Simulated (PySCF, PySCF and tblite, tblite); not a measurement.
**C₆H₁₁NO: a path driven as rotation about a bond, and NMR exchange**

Aim: the barrier and rate of rotation about a bond in C₆H₁₁NO (`C=CC(=O)N(C)CC`), and what it does to NMR lines.

Programs: PySCF 2.14.0 with density-fitted response routines of our own, and tblite 0.8.0. All values are computed, except where a source is named. Atoms count from 0 throughout.

## 1. The starting structure

19 atoms, charge 0, multiplicity 1; geometry from: force field or distance geometry start.

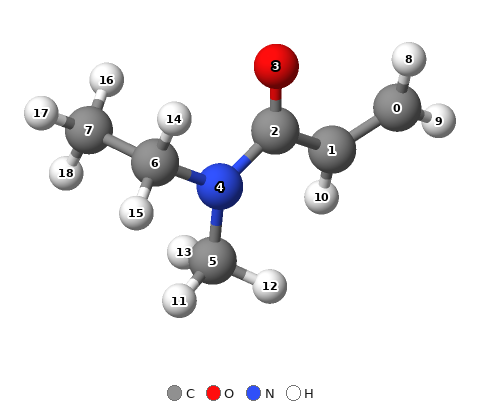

The starting geometry (carbon grey, oxygen red, nitrogen blue, hydrogen white), atoms numbered.

## 2. GFN2-xTB relaxation, start minimum

What the job is given:

```
{"job": {"xc": "GFN2-xTB", "basis": "xTB", "kind": "relax"}, "charge": 0, "multiplicity": 1}
C      3.309600     0.129900     0.038400
C      2.057100    -0.371600     0.063600
C      0.893600     0.517900     0.251000
O      1.005400     1.739700     0.058500
N     -0.324500    -0.072700     0.607800
C     -0.534800    -1.504500     0.756600
C     -1.523500     0.765300     0.540100
C     -2.165300     0.743800    -0.828100
H      3.484600     1.195700     0.155100
H      4.159100    -0.508700    -0.104100
H      1.909800    -1.438000    -0.067400
H     -1.436700    -1.693700     1.349100
H      0.307500    -1.958300     1.295300
H     -0.630200    -1.958000    -0.233200
H     -1.271600     1.804700     0.803300
H     -2.233000     0.414600     1.317900
H     -1.477300     1.101500    -1.596900
H     -3.060200     1.373700    -0.845500
H     -2.479200    -0.272000    -1.101200
```

Started as:

```bash
> OMP_NUM_THREADS=1 python ens_run.py task.json out
```

This one command runs the whole study; its stages follow in the order run.

Log:

```text
step      E/eV     max force
  0    -691.66894    1.755
  1    -691.72938    1.314
  2    -691.75590    0.373
  3    -691.76801    0.306
  4    -691.77846    0.342
  5    -691.78228    0.198
  6    -691.78732    0.191
  7    -691.79096    0.160
  8    -691.79296    0.096
  9    -691.79414    0.093
 10    -691.79540    0.104
 11    -691.79645    0.096
 12    -691.79722    0.063
 13    -691.79772    0.054
 14    -691.79814    0.053
 15    -691.79856    0.052
 16    -691.79895    0.046
 17    -691.79929    0.047
 18    -691.79966    0.056
 19    -691.80011    0.069
 20    -691.80064    0.062
 21    -691.80116    0.059
 22    -691.80160    0.047
 23    -691.80195    0.041
 24    -691.80229    0.043
 25    -691.80260    0.046
 26    -691.80289    0.046
 27    -691.80316    0.035
 28    -691.80341    0.037
 29    -691.80366    0.042
 30    -691.80390    0.039
 31    -691.80418    0.039
 32    -691.80454    0.042
 33    -691.80496    0.050
 34    -691.80532    0.046
 35    -691.80560    0.034
 36    -691.80581    0.034
 37    -691.80604    0.041
 38    -691.80634    0.052
 39    -691.80669    0.047
 40    -691.80705    0.044
 41    -691.80743    0.054
 42    -691.80795    0.066
 43    -691.80866    0.071
 44    -691.80946    0.062
 45    -691.81010    0.045
 46    -691.81051    0.041
 47    -691.81081    0.048
 48    -691.81107    0.043
 49    -691.81135    0.039
 50    -691.81155    0.029
 51    -691.81168    0.023
 52    -691.81179    0.023
 53    -691.81196    0.026
 54    -691.81209    0.029
 55    -691.81221    0.026
 56    -691.81233    0.022
 57    -691.81248    0.025
 58    -691.81263    0.035
 59    -691.81278    0.034
 60    -691.81290    0.023
 61    -691.81301    0.024
 62    -691.81311    0.021
 63    -691.81320    0.023
 64    -691.81330    0.024
 65    -691.81345    0.033
 66    -691.81362    0.034
 67    -691.81377    0.032
 68    -691.81390    0.028
 69    -691.81401    0.026
 70    -691.81416    0.037
 71    -691.81434    0.039
 72    -691.81450    0.045
 73    -691.81460    0.030
 74    -691.81468    0.024
 75    -691.81475    0.017
 76    -691.81482    0.023
 77    -691.81489    0.025
 78    -691.81496    0.026
 79    -691.81502    0.023
 80    -691.81508    0.017
 81    -691.81514    0.019
 82    -691.81519    0.016
 83    -691.81523    0.016
 84    -691.81527    0.017
 85    -691.81534    0.020
 86    -691.81541    0.020
 87    -691.81551    0.023
 88    -691.81561    0.022
 89    -691.81570    0.018
 90    -691.81577    0.015
 91    -691.81582    0.013
 92    -691.81586    0.015
 93    -691.81589    0.013
 94    -691.81591    0.010
 95    -691.81593    0.009
 96    -691.81594    0.010
 97    -691.81595    0.010
 98    -691.81596    0.007
 99    -691.81597    0.007
100    -691.81598    0.008
101    -691.81600    0.010
102    -691.81601    0.011
103    -691.81603    0.012
104    -691.81605    0.013
105    -691.81608    0.013
106    -691.81610    0.010
107    -691.81612    0.010
108    -691.81614    0.012
109    -691.81617    0.017
110    -691.81621    0.019
111    -691.81626    0.017
112    -691.81632    0.022
113    -691.81638    0.024
114    -691.81645    0.024
115    -691.81653    0.025
116    -691.81659    0.017
117    -691.81664    0.013
118    -691.81667    0.011
119    -691.81669    0.012
120    -691.81672    0.012
121    -691.81674    0.014
122    -691.81676    0.008
123    -691.81678    0.008
124    -691.81679    0.007
125    -691.81680    0.005
126    -691.81681    0.005
127    -691.81681    0.006
128    -691.81682    0.008
129    -691.81683    0.007
130    -691.81684    0.007
131    -691.81685    0.009
132    -691.81687    0.013
133    -691.81689    0.017
134    -691.81694    0.018
135    -691.81700    0.017
136    -691.81709    0.024
137    -691.81719    0.028
138    -691.81729    0.028
139    -691.81739    0.028
140    -691.81752    0.039
141    -691.81764    0.031
142    -691.81772    0.030
143    -691.81779    0.025
144    -691.81787    0.020
145    -691.81795    0.021
146    -691.81802    0.017
147    -691.81804    0.021
148    -691.81808    0.012
149    -691.81811    0.010
150    -691.81813    0.011
151    -691.81814    0.009
152    -691.81815    0.005
153    -691.81816    0.005
154    -691.81816    0.007
155    -691.81817    0.006
156    -691.81817    0.004
157    -691.81817    0.004
158    -691.81818    0.005
159    -691.81818    0.008
160    -691.81819    0.007
161    -691.81819    0.005
162    -691.81819    0.004
163    -691.81820    0.003
164    -691.81820    0.004
165    -691.81820    0.004
166    -691.81820    0.003
167    -691.81820    0.003
```

Gain 0.149 eV; displacement 0.28 Å root mean square.

## 3. Relaxed scan, rotation

What the job is given:

```
{"job": {"xc": "GFN2-xTB", "basis": "xTB", "coordinate": [["t", [0, 1, 2, 3], 0.25], ["t", [0, 1, 2, 4], 0.25], ["t", [10, 1, 2, 3], 0.25], ["t", [10, 1, 2, 4], 0.25]], "kind": "drive"}, "charge": 0, "multiplicity": 1}
C      3.317093     0.037727     0.258465
C      2.083398    -0.360174    -0.009096
C      0.933460     0.568532     0.162802
O      1.069883     1.777341     0.073317
N     -0.272411    -0.003569     0.417467
C     -0.460790    -1.420304     0.619366
C     -1.451127     0.837072     0.473512
C     -2.362059     0.625368    -0.732507
H      3.495665     1.030215     0.638309
H      4.174634    -0.597760     0.114052
H      1.883042    -1.344557    -0.404997
H     -1.412405    -1.576476     1.125743
H      0.329464    -1.829935     1.249259
H     -0.482022    -1.969648    -0.327492
H     -1.096599     1.869684     0.493621
H     -1.996224     0.630385     1.401154
H     -1.819110     0.838291    -1.650003
H     -3.215248     1.295285    -0.670599
H     -2.728449    -0.398227    -0.772097
```

Log:

```text
point  coordinate     E/eV
  0    -46.800     -691.81269
  1    -31.900     -691.80017
  2    -16.900     -691.78434
  3     -1.800     -691.76822
  4     13.200     -691.76219
  5     28.300     -691.77818
  6     43.000     -691.77018
  7     57.800     -691.74212
  8     72.700     -691.68384
  9     88.100     -691.62860
 10    103.900     -691.66539
 11    118.700     -691.72819
```

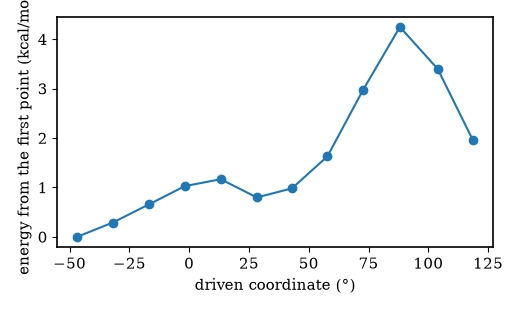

Energy along the scan.

## 4. Nudged elastic band, leg 1

The job, as its differences from that of step 3:

```diff
@@ -1,2 +1,2 @@
-{"job": {"xc": "GFN2-xTB", "basis": "xTB", "coordinate": [["t", [0, 1, 2, 3], 0.25], ["t", [0, 1, 2, 4], 0.25], ["t", [10, 1, 2, 3], 0.25], ["t", [10, 1, 2, 4], 0.25]], "kind": "drive"}, "charge": 0, "multiplicity": 1}
+{"job": {"xc": "GFN2-xTB", "basis": "xTB", "kind": "neb"}, "charge": 0, "multiplicity": 1}
 C      3.317093     0.037727     0.258465
```

Log:

```text
image   E - E0 / eV
  0       0.0000
  1       0.0111
  2       0.0313
  3       0.0504
  4       0.0593
  5       0.0439
  6       0.0327
```

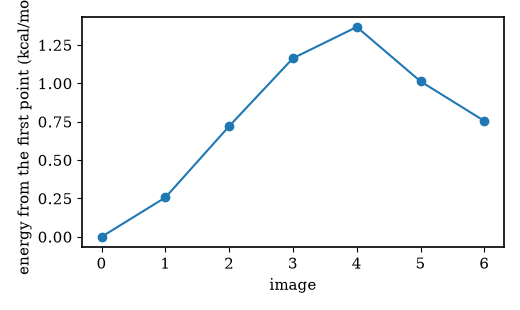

Energy along the band.

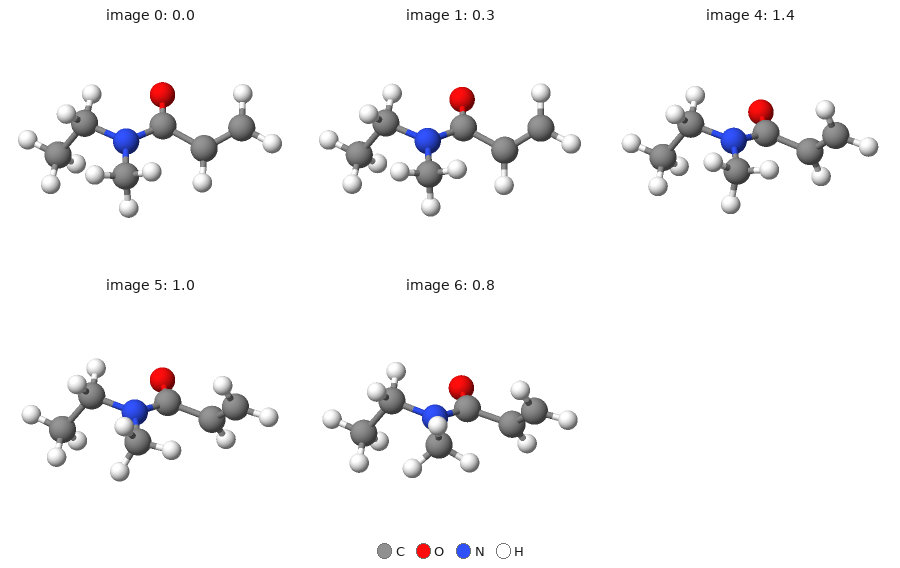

Images along the band, with energies in kcal/mol.

## 5. Saddle search, leg 1

What the job is given:

```
{"job": {"xc": "GFN2-xTB", "basis": "xTB", "kind": "saddle"}, "charge": 0, "multiplicity": 1}
C      2.949592    -0.358322     0.474901
C      2.117224    -0.152375    -0.529578
C      0.868504     0.661879    -0.420816
O      0.825921     1.780545    -0.900967
N     -0.175021     0.113492     0.245842
C     -0.228335    -1.272173     0.644659
C     -1.404897     0.875944     0.342163
C     -2.373437     0.554150    -0.791448
H      2.722522    -0.034480     1.478135
H      3.895003    -0.856107     0.336605
H      2.368263    -0.454261    -1.537445
H     -0.935792    -1.373527     1.467287
H      0.749376    -1.611266     0.978129
H     -0.556488    -1.915375    -0.178464
H     -1.129966     1.931681     0.295806
H     -1.863176     0.668856     1.313701
H     -1.898316     0.771574    -1.744536
H     -3.268098     1.163752    -0.702102
H     -2.662880    -0.493987    -0.771872
```

Log:

```text
step      E/eV     max force
  0    -691.75892   0.0400
  1    -691.76304   0.1093
  2    -691.76097   0.0264
  3    -691.76299   0.0466
  4    -691.76463   0.0748
  5    -691.76548   0.0697
  6    -691.76878   0.0738
  7    -691.77165   0.1099
  8    -691.77424   0.1399
  9    -691.77709   0.1631
 10    -691.77223   0.2326
 11    -691.77458   0.0483
 12    -691.77250   0.1357
 13    -691.77472   0.0367
 14    -691.77464   0.0728
 15    -691.77489   0.0154
 16    -691.77505   0.0208
 17    -691.77515   0.0364
 18    -691.77528   0.0394
 19    -691.77539   0.0402
 20    -691.77550   0.0383
 21    -691.77576   0.0430
 22    -691.77598   0.0546
 23    -691.77637   0.0271
 24    -691.77659   0.1135
 25    -691.77647   0.0438
 26    -691.77679   0.0233
 27    -691.77705   0.0230
 28    -691.77735   0.0400
 29    -691.77779   0.0324
 30    -691.77737   0.0949
 31    -691.77796   0.0100
 32    -691.77815   0.0244
 33    -691.77833   0.0208
 34    -691.77847   0.0279
 35    -691.77846   0.0332
 36    -691.77854   0.0035
lowest wavenumbers (cm-1): -53.1 45.1 79.9 85.8 182.8 203.7
```

Point group C1; 1 imaginary mode, 53i cm⁻¹, carried by C0, H8, H10, O3. Steps downhill from it reached both ends.

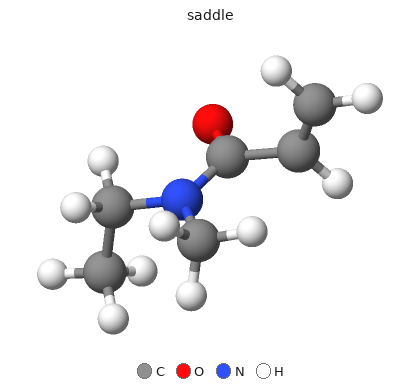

The saddle point.

## 6. Nudged elastic band, leg 2

What the job is given:

```
{"job": {"xc": "GFN2-xTB", "basis": "xTB", "kind": "neb"}, "charge": 0, "multiplicity": 1}
C      2.872593    -0.403792     0.678913
C      2.161249    -0.075558    -0.385765
C      0.871829     0.674856    -0.332164
O      0.797054     1.785263    -0.829886
N     -0.175070     0.095164     0.299635
C     -0.191344    -1.253396     0.806008
C     -1.412956     0.844236     0.418638
C     -2.386347     0.542346    -0.717324
H      2.509759    -0.234290     1.679663
H      3.852339    -0.844897     0.595879
H      2.557535    -0.201514    -1.384338
H     -0.171703    -1.257352     1.900588
H      0.668050    -1.807237     0.436384
H     -1.101406    -1.758884     0.477461
H     -1.150619     1.904372     0.393571
H     -1.864946     0.607447     1.386147
H     -1.927825     0.798839    -1.668627
H     -3.289854     1.133229    -0.595245
H     -2.661669    -0.510129    -0.732908
```

Log:

```text
image   E - E0 / eV
  0       0.0000
  1       0.0185
  2       0.0751
  3       0.1510
  4       0.1293
  5       0.0352
  6      -0.0078
```

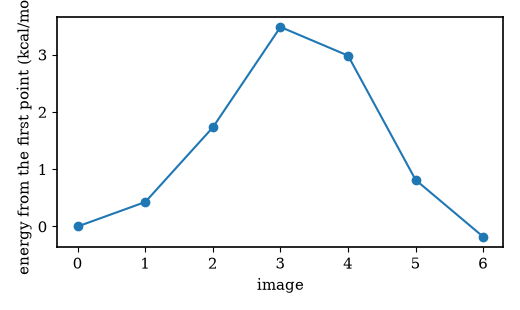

Energy along the band.

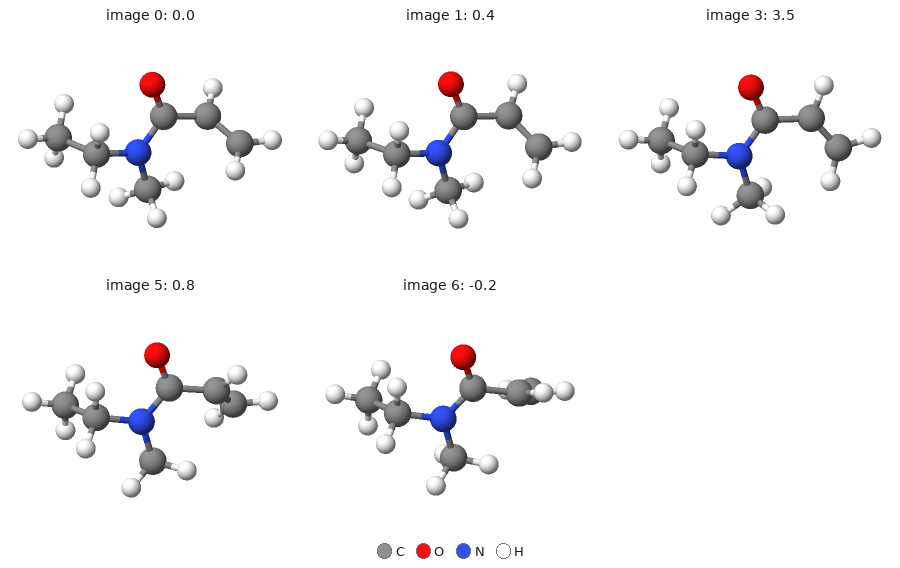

Images along the band, with energies in kcal/mol.

## 7. Saddle search, leg 2

What the job is given:

```
{"job": {"xc": "GFN2-xTB", "basis": "xTB", "kind": "saddle"}, "charge": 0, "multiplicity": 1}
C      2.789249    -0.808682     0.304234
C      2.237431     0.210168    -0.338616
C      0.870728     0.794227    -0.366332
O      0.724188     1.848560    -0.972493
N     -0.184632     0.212565     0.260805
C     -0.179575    -1.065571     0.926735
C     -1.464403     0.896787     0.182924
C     -2.334706     0.356933    -0.948508
H      2.281647    -1.475061     0.974654
H      3.840602    -1.011999     0.171148
H      2.878706     0.814055    -0.971013
H      0.380862    -1.020221     1.864925
H      0.240145    -1.844385     0.287885
H     -1.206126    -1.339215     1.163622
H     -1.255306     1.953390     0.004018
H     -1.973030     0.790919     1.145335
H     -1.830211     0.505832    -1.899514
H     -3.282931     0.887124    -0.970106
H     -2.532638    -0.705424    -0.819703
```

Log:

```text
step      E/eV     max force
  0    -691.63446   0.0287
  1    -691.63132   0.0885
  2    -691.63328   0.0260
  3    -691.63172   0.0404
  4    -691.62952   0.0793
  5    -691.63122   0.0335
  6    -691.63005   0.0136
  7    -691.62885   0.0331
  8    -691.62951   0.0104
  9    -691.62891   0.0125
 10    -691.62852   0.0129
 11    -691.62833   0.0078
 12    -691.62831   0.0041
 13    -691.62831   0.0000
lowest wavenumbers (cm-1): -138.1 61.4 76.3 170.6 202.2 270.9
```

Point group C1; 1 imaginary mode, 138i cm⁻¹, carried by H8, C1, H10, C0. Steps downhill from it reached both ends.

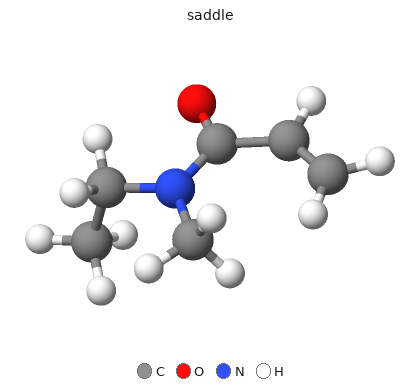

The saddle point.

## 8. Shieldings, start: PBE0/pcSseg-1

What the job is given:

```
{"job": {"kind": "nmr", "xc": "PBE0", "basis": "pcSseg-1", "pop": false}, "charge": 0, "multiplicity": 1}
C      3.317093     0.037727     0.258465
C      2.083398    -0.360174    -0.009096
C      0.933460     0.568532     0.162802
O      1.069883     1.777341     0.073317
N     -0.272411    -0.003569     0.417467
C     -0.460790    -1.420304     0.619366
C     -1.451127     0.837072     0.473512
C     -2.362059     0.625368    -0.732507
H      3.495665     1.030215     0.638309
H      4.174634    -0.597760     0.114052
H      1.883042    -1.344557    -0.404997
H     -1.412405    -1.576476     1.125743
H      0.329464    -1.829935     1.249259
H     -0.482022    -1.969648    -0.327492
H     -1.096599     1.869684     0.493621
H     -1.996224     0.630385     1.401154
H     -1.819110     0.838291    -1.650003
H     -3.215248     1.295285    -0.670599
H     -2.728449    -0.398227    -0.772097
```

Log:

```text
coarse grid: 15488 points
cycle   1  E = -364.5360812653  dE =  1.121e+00  |g| = 8.719e-01  |ddm| = 3.774e+00
cycle   2  E = -363.9626786401  dE =  5.734e-01  |g| = 1.893e+00  |ddm| = 2.761e+00
cycle   3  E = -364.6821114446  dE = -7.194e-01  |g| = 2.140e-01  |ddm| = 2.196e+00
cycle   4  E = -364.6918340039  dE = -9.723e-03  |g| = 8.289e-02  |ddm| = 2.358e-01
cycle   5  E = -364.6932387024  dE = -1.405e-03  |g| = 2.564e-02  |ddm| = 6.989e-02
cycle   6  E = -364.6933751875  dE = -1.365e-04  |g| = 6.588e-03  |ddm| = 2.233e-02
cycle   7  E = -364.6933836415  dE = -8.454e-06  |g| = 1.666e-03  |ddm| = 5.068e-03
final grid: 148544 points
cycle   8  E = -364.7506250180  dE = -3.286e-05  |g| = 1.396e-02  |ddm| = 3.792e-02
cycle   9  E = -364.7505285889  dE =  9.643e-05  |g| = 2.629e-02  |ddm| = 3.153e-02
cycle  10  E = -364.7506638579  dE = -1.353e-04  |g| = 3.502e-03  |ddm| = 2.272e-02
cycle  11  E = -364.7506664054  dE = -2.548e-06  |g| = 3.359e-04  |ddm| = 2.508e-03
cycle  12  E = -364.7506664235  dE = -1.805e-08  |g| = 1.832e-04  |ddm| = 4.971e-04
cycle  13  E = -364.7506664312  dE = -7.708e-09  |g| = 5.168e-05  |ddm| = 1.961e-04
cycle  14  E = -364.7506664318  dE = -6.215e-10  |g| = 1.579e-05  |ddm| = 4.839e-05
converged SCF energy = -364.7506664318

GIAO shielding tensors (ppm)
atom      isotropic    diamagn.    paramagn.     s11        s22        s33       span
  0 C       50.331     251.482    -201.151    -70.907     48.339    173.562    244.469
  1 C       49.789     259.468    -209.679    -70.456     63.904    155.919    226.375
  2 C       18.651     247.105    -228.454    -66.962     33.067     89.847    156.809
  3 O      -63.029     403.183    -466.212   -354.764   -175.071    340.747    695.511
  4 N      139.376     335.512    -196.136     24.821    165.146    228.160    203.339
  5 C      150.485     247.761     -97.276    128.798    141.492    181.165     52.367
  6 C      142.285     245.755    -103.470    116.280    139.721    170.854     54.574
  7 C      171.646     248.216     -76.570    153.713    174.086    187.139     33.426
  8 H       24.987      30.470      -5.482     21.189     24.441     29.332      8.143
  9 H       25.702      27.841      -2.139     22.688     25.496     28.922      6.234
 10 H       25.132      33.507      -8.376     21.410     23.313     30.672      9.262
 11 H       29.067      31.232      -2.164     24.689     28.151     34.362      9.673
 12 H       28.415      31.128      -2.712     24.112     27.392     33.741      9.628
 13 H       28.471      31.828      -3.357     24.999     25.744     34.669      9.669
 14 H       26.477      31.899      -5.422     21.105     27.455     30.871      9.766
 15 H       29.409      31.337      -1.928     24.029     28.975     35.224     11.195
 16 H       30.738      31.198      -0.460     26.773     29.166     36.275      9.501
 17 H       30.774      28.388       2.386     26.454     27.575     38.294     11.841
 18 H       30.439      30.787      -0.347     25.958     30.098     35.262      9.303
```

Wall time 25 s (1 thread of Intel Xeon Platinum 8488C, shared host); peak memory 0.86 GiB.

This run: HOMO -6.85 eV, LUMO -0.85 eV; dipole 3.72 D.

[end of part 1 of 2]
